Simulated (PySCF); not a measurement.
# HO2 (hydroperoxy) at UCCSD(T)/6-31+G(d) (spherical functions)

Aim: the vertical ionisation energy of HO2 (hydroperoxy) at UCCSD(T)/6-31+G* (spherical functions), from 2 runs. 

The calculation is run with PySCF 2.14.0.

### 1 The structure to begin with

HO2: 3 atoms, total charge 0, spin state doublet. SMILES: `[O]O`. Geometry: relaxed at GFN2-xTB.

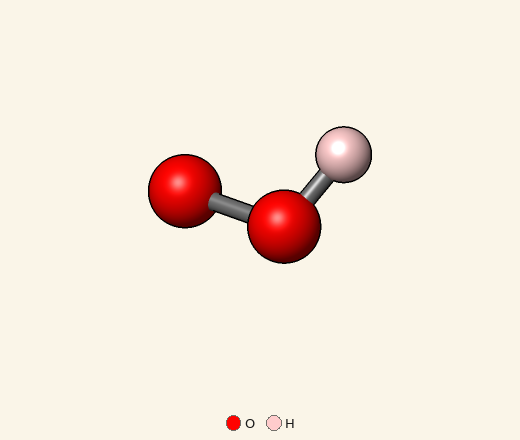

Viewed from a chosen angle; oxygen red, hydrogen pink.

### 2 A single-point energy at UCCSD(T)/6-31+G(d) (spherical functions)

run.py

```python
# hydroperoxy
from pyscf import gto, cc

mol = gto.M(
    atom='O -0.366460 0.947510 -0.094170; O -0.239810 -0.346560 -0.168450; H 0.606270 -0.600950 0.262620',
    verbose=4,
    basis='6-31+g*',
    spin=1,
    charge=0,
    max_memory=1860,
)

mf = mol.UHF()
mf.conv_tol = 1e-10
mf.kernel()
if not mf.converged:
    mf = mf.newton().run(mf.mo_coeff, mf.mo_occ)

mycc = cc.CCSD(mf, frozen=2)
mycc.kernel()
e_t = mycc.ccsd_t()
e_tot = mycc.e_tot + e_t
print('E(%s) = %.9f' % ('CCSD(T)', e_tot))
```

Started as:

```sh
OMP_NUM_THREADS=1 python run.py
```

What it wrote:

```text
PySCF version 2.14.0

[INPUT] num. atoms = 3
[INPUT] num. electrons = 17
[INPUT] charge = 0
[INPUT] spin (= nelec alpha-beta = 2S) = 1
[INPUT] symmetry False subgroup None
[INPUT] Mole.unit = angstrom
[INPUT] Symbol           X                Y                Z      unit          X                Y                Z       unit  Magmom
[INPUT]  1 O     -0.366460000000   0.947510000000  -0.094170000000 AA   -0.692509035608   1.790534400287  -0.177955509150 Bohr   0.0
[INPUT]  2 O     -0.239810000000  -0.346560000000  -0.168450000000 AA   -0.453175221932  -0.654903485729  -0.318324365683 Bohr   0.0
[INPUT]  3 H      0.606270000000  -0.600950000000   0.262620000000 AA    1.145684257540  -1.135630914557   0.496279874833 Bohr   0.0

nuclear repulsion = 32.5829639831539
number of shells = 18
number of NR pGTOs = 66
number of NR cGTOs = 38
basis = 6-31+g*
ecp = {}

******** <class 'pyscf.scf.uhf.UHF'> ********
method = UHF
initial guess = minao
damping factor = 0
level_shift factor = 0
DIIS = <class 'pyscf.scf.diis.CDIIS'>
diis_start_cycle = 1
diis_space = 8
diis_damp = 0
SCF conv_tol = 1e-10
SCF conv_tol_grad = None
SCF max_cycles = 50
direct_scf = True
direct_scf_tol = 1e-13
number electrons alpha = 9  beta = 8
Set gradient conv threshold to 1e-05
init E= -150.117607710398
[... the frontier-level lines of each cycle are left out ...]

[... 59 lines left out ...]
cycle= 16 E= -150.172953423388  delta_E= -2.72e-11  |g|= 9.7e-07  |ddm|= 1.28e-05
Extra cycle  E= -150.172953423389  delta_E= -1.08e-12  |g|= 5.81e-07  |ddm|= 1.23e-06
converged SCF energy = -150.172953423389  <S^2> = 0.76198794  2S+1 = 2.0119522

******** <class 'pyscf.cc.uccsd.UCCSD'> ********
CC2 = 0
CCSD nocc = (np.int64(7), np.int64(6)), nmo = (36, 36)
frozen orbitals 2
max_cycle = 50
direct = 0
conv_tol = 1e-07
conv_tol_normt = 1e-06
diis_space = 6
diis_start_cycle = 0
diis_start_energy_diff = 1e+09
Init t2, MP2 energy = -0.329834896724108
Init E_corr(UCCSD) = -0.329834896724421
cycle = 1  E_corr(UCCSD) = -0.332981392490352  dE = -0.00314649577  norm(t1,t2) = 0.0885405
cycle = 2  E_corr(UCCSD) = -0.343830275238868  dE = -0.0108488827  norm(t1,t2) = 0.0307754
cycle = 3  E_corr(UCCSD) = -0.345274641087011  dE = -0.00144436585  norm(t1,t2) = 0.0248765
cycle = 4  E_corr(UCCSD) = -0.349667991975285  dE = -0.00439335089  norm(t1,t2) = 0.0159589
cycle = 5  E_corr(UCCSD) = -0.349460151769511  dE = 0.000207840206  norm(t1,t2) = 0.00563344
cycle = 6  E_corr(UCCSD) = -0.349396265194106  dE = 6.38865754e-05  norm(t1,t2) = 0.00126008
cycle = 7  E_corr(UCCSD) = -0.34946351068529  dE = -6.72454912e-05  norm(t1,t2) = 0.000498427
cycle = 8  E_corr(UCCSD) = -0.349457720015626  dE = 5.79066966e-06  norm(t1,t2) = 0.000146209
cycle = 9  E_corr(UCCSD) = -0.349453002616595  dE = 4.71739903e-06  norm(t1,t2) = 6.89411e-05
cycle = 10  E_corr(UCCSD) = -0.349452737211828  dE = 2.65404767e-07  norm(t1,t2) = 2.47236e-05
cycle = 11  E_corr(UCCSD) = -0.349452920687464  dE = -1.83475635e-07  norm(t1,t2) = 9.47739e-06
cycle = 12  E_corr(UCCSD) = -0.349453109645946  dE = -1.88958482e-07  norm(t1,t2) = 4.09717e-06
cycle = 13  E_corr(UCCSD) = -0.34945296579949  dE = 1.43846456e-07  norm(t1,t2) = 1.87738e-06
cycle = 14  E_corr(UCCSD) = -0.349452864969111  dE = 1.00830379e-07  norm(t1,t2) = 8.13429e-07
cycle = 15  E_corr(UCCSD) = -0.349452812162651  dE = 5.28064592e-08  norm(t1,t2) = 3.74101e-07
UCCSD converged
E(UCCSD) = -150.5224062355512  E_corr = -0.3494528121626514
UCCSD(T) correction = -0.00863923353225371
E(CCSD(T)) = -150.531045469
```

Wall time 2.8 s (1 thread of Arm Neoverse V2, shared host); peak memory 0.19 GiB.

### 3 The singlet cation

calc.py

```python
from pyscf import gto, scf, cc

mol = gto.Mole()
mol.atom = '''
O   -0.366460   0.947510  -0.094170
O   -0.239810  -0.346560  -0.168450
H    0.606270  -0.600950   0.262620
'''
mol.basis = '6-31+g*'
mol.verbose = 4
mol.spin = 0
mol.max_memory = 1860
mol.charge = 1
mol.build()

mf = scf.RHF(mol)
mf.conv_tol = 1e-10
mf.kernel()
if not mf.converged:
    mf = mf.newton().run(mf.mo_coeff, mf.mo_occ)

mycc = cc.CCSD(mf, frozen=2)
mycc.kernel()
e_t = mycc.ccsd_t()
etot = mycc.e_tot + e_t
print('Final energy', etot)
```

Started as:

```sh
OMP_NUM_THREADS=1 python calc.py
```

What it wrote:

```text
PySCF version 2.14.0

[INPUT] num. atoms = 3
[INPUT] num. electrons = 16
[INPUT] charge = 1
[INPUT] spin (= nelec alpha-beta = 2S) = 0
[INPUT] symmetry False subgroup None
[INPUT] Mole.unit = angstrom
[INPUT] Symbol           X                Y                Z      unit          X                Y                Z       unit  Magmom
[INPUT]  1 O     -0.366460000000   0.947510000000  -0.094170000000 AA   -0.692509035608   1.790534400287  -0.177955509150 Bohr   0.0
[INPUT]  2 O     -0.239810000000  -0.346560000000  -0.168450000000 AA   -0.453175221932  -0.654903485729  -0.318324365683 Bohr   0.0
[INPUT]  3 H      0.606270000000  -0.600950000000   0.262620000000 AA    1.145684257540  -1.135630914557   0.496279874833 Bohr   0.0

nuclear repulsion = 32.5829639831539
number of shells = 18
number of NR pGTOs = 66
number of NR cGTOs = 38
basis = 6-31+g*
ecp = {}

******** <class 'pyscf.scf.hf.RHF'> ********
method = RHF
initial guess = minao
damping factor = 0
level_shift factor = 0
DIIS = <class 'pyscf.scf.diis.CDIIS'>
diis_start_cycle = 1
diis_space = 8
diis_damp = 0
SCF conv_tol = 1e-10
SCF conv_tol_grad = None
SCF max_cycles = 50
direct_scf = True
direct_scf_tol = 1e-13
Set gradient conv threshold to 1e-05
Initial guess from minao.
init E= -150.117607710398
  HOMO = -0.32903273309359  LUMO = -0.2675208360917  gap/eV = 1.67382
cycle= 1 E= -149.582242781763  delta_E= 0.535  |g|= 0.704  |ddm|= 1.72
  HOMO = -1.0094896131519  LUMO = -0.518497133247787  gap/eV = 13.36059
cycle= 2 E= -149.671304294765  delta_E= -0.0891  |g|= 0.437  |ddm|= 0.665
  HOMO = -0.964002477636297  LUMO = -0.42688459508545  gap/eV = 14.61572
cycle= 3 E= -149.698269377396  delta_E= -0.027  |g|= 0.154  |ddm|= 0.286
  HOMO = -0.935846573083111  LUMO = -0.392062093897958  gap/eV = 14.79713
cycle= 4 E= -149.703587258848  delta_E= -0.00532  |g|= 0.0567  |ddm|= 0.113
  HOMO = -0.945280444546301  LUMO = -0.392563835968139  gap/eV = 15.04018
cycle= 5 E= -149.704612700318  delta_E= -0.00103  |g|= 0.0213  |ddm|= 0.0487
  HOMO = -0.946457127359576  LUMO = -0.390947299811783  gap/eV = 15.11619
cycle= 6 E= -149.705062988105  delta_E= -0.00045  |g|= 0.0123  |ddm|= 0.0414
  HOMO = -0.947962226262877  LUMO = -0.390885042453049  gap/eV = 15.15884
cycle= 7 E= -149.705280848547  delta_E= -0.000218  |g|= 0.00226  |ddm|= 0.0466
  HOMO = -0.947603396514171  LUMO = -0.390680203455449  gap/eV = 15.15465
cycle= 8 E= -149.705287767594  delta_E= -6.92e-06  |g|= 0.000443  |ddm|= 0.00853
  HOMO = -0.947584803294425  LUMO = -0.390656375085964  gap/eV = 15.15479
cycle= 9 E= -149.705287937914  delta_E= -1.7e-07  |g|= 0.000145  |ddm|= 0.0012
  HOMO = -0.947588673705766  LUMO = -0.390651759244767  gap/eV = 15.15503
cycle= 10 E= -149.70528795783  delta_E= -1.99e-08  |g|= 3.79e-05  |ddm|= 0.000423
  HOMO = -0.947592515545661  LUMO = -0.390653657777124  gap/eV = 15.15508
cycle= 11 E= -149.705287959025  delta_E= -1.19e-09  |g|= 9.49e-06  |ddm|= 0.000107
  HOMO = -0.947592022565412  LUMO = -0.390652706419976  gap/eV = 15.15509
cycle= 12 E= -149.705287959075  delta_E= -5.02e-11  |g|= 1.86e-06  |ddm|= 1.75e-05
  HOMO = -0.947592144889921  LUMO = -0.390652874373799  gap/eV = 15.15509
Extra cycle  E= -149.705287959077  delta_E= -1.71e-12  |g|= 1.09e-06  |ddm|= 2.26e-06
converged SCF energy = -149.705287959077

******** <class 'pyscf.cc.ccsd.CCSD'> ********
CC2 = 0
CCSD nocc = 6, nmo = 36
frozen orbitals 2
max_cycle = 50
direct = 0
conv_tol = 1e-07
conv_tol_normt = 1e-05
diis_space = 6
diis_start_cycle = 0
diis_start_energy_diff = 1e+09
Init t2, MP2 energy = -150.084434066306  E_corr(MP2) -0.379146107229214
Init E_corr(CCSD) = -0.379146107229611
cycle = 1  E_corr(CCSD) = -0.354870922355764  dE = 0.0242751849  norm(t1,t2) = 0.103178
cycle = 2  E_corr(CCSD) = -0.38339773750226  dE = -0.0285268151  norm(t1,t2) = 0.0501951
cycle = 3  E_corr(CCSD) = -0.380077341614724  dE = 0.00332039589  norm(t1,t2) = 0.0330308
cycle = 4  E_corr(CCSD) = -0.385926740290189  dE = -0.00584939868  norm(t1,t2) = 0.0164864
cycle = 5  E_corr(CCSD) = -0.386833549542045  dE = -0.000906809252  norm(t1,t2) = 0.00367222
cycle = 6  E_corr(CCSD) = -0.386297615650401  dE = 0.000535933892  norm(t1,t2) = 0.00158646
cycle = 7  E_corr(CCSD) = -0.386459358297433  dE = -0.000161742647  norm(t1,t2) = 0.000849093
cycle = 8  E_corr(CCSD) = -0.386370548704287  dE = 8.88095931e-05  norm(t1,t2) = 0.000433514
cycle = 9  E_corr(CCSD) = -0.386384661730608  dE = -1.41130263e-05  norm(t1,t2) = 0.000179299
cycle = 10  E_corr(CCSD) = -0.386380651442174  dE = 4.01028843e-06  norm(t1,t2) = 6.85905e-05
cycle = 11  E_corr(CCSD) = -0.386383452272791  dE = -2.80083062e-06  norm(t1,t2) = 2.58064e-05
cycle = 12  E_corr(CCSD) = -0.386381783844927  dE = 1.66842786e-06  norm(t1,t2) = 1.12856e-05
cycle = 13  E_corr(CCSD) = -0.38638200469415  dE = -2.20849223e-07  norm(t1,t2) = 4.6821e-06
cycle = 14  E_corr(CCSD) = -0.386381761213494  dE = 2.43480656e-07  norm(t1,t2) = 2.14698e-06
cycle = 15  E_corr(CCSD) = -0.38638188059468  dE = -1.19381185e-07  norm(t1,t2) = 1.06661e-06
cycle = 16  E_corr(CCSD) = -0.386381935114239  dE = -5.45195591e-08  norm(t1,t2) = 6.03525e-07
CCSD converged
E(CCSD) = -150.0916698941911  E_corr = -0.3863819351142387
CCSD(T) correction = -0.0184711677922128
Final energy -150.11014106198326
```

It took 1.1 s on 1 thread of Arm Neoverse V2, shared host; peak memory 0.12 GiB.

### 4 Results

At UCCSD(T)/6-31+G* (spherical functions), 2 core orbitals frozen:

```
                                                               quantity          value
                                              doublet HO2: total energy  -150.53105 Eh
                      doublet HO2: dipole moment (Hartree–Fock density)         2.20 D
doublet HO2: HOMO energy (Hartree–Fock orbitals) (highest over α and β)      -13.08 eV
 doublet HO2: LUMO energy (Hartree–Fock orbitals) (lowest over α and β)        2.82 eV
               doublet HO2: correlation energy (2 core orbitals frozen)     -358.1 mEh
                                            doublet HO2: (T) correction      -8.64 mEh
                         doublet HO2: ⟨S²⟩ of the reference determinant          0.762
                                             doublet HO2: T1 diagnostic          0.033
                                           singlet cation: total energy  -150.11014 Eh
                    singlet cation: HOMO energy (Hartree–Fock orbitals)      -25.79 eV
                    singlet cation: LUMO energy (Hartree–Fock orbitals)      -10.63 eV
                  singlet cation: HOMO–LUMO gap (Hartree–Fock orbitals)       15.16 eV
            singlet cation: correlation energy (2 core orbitals frozen)     -404.9 mEh
                                         singlet cation: (T) correction     -18.47 mEh
                                          singlet cation: T1 diagnostic          0.041
                     vertical ionisation energy (to the singlet cation)      11.453 eV
```

In words: Removing an electron at fixed nuclei costs 11.45 eV (264 kcal/mol). Only the singlet of the ionised species was computed; a triplet could lie lower. Mulliken charges (doublet HO2) of the mean-field density run from -0.47 on O2 to +0.51 on H3; in a basis this large or diffuse they mean little. The triples (doublet HO2) make up 2.4 % of the correlation energy. The T1 diagnostic (singlet cation) of 0.041 is above the customary mark for such species, so a single reference may not serve. Mulliken charges (singlet cation) of the mean-field density run from -0.10 on O2 to +0.63 on H3; in a basis this large or diffuse they mean little.
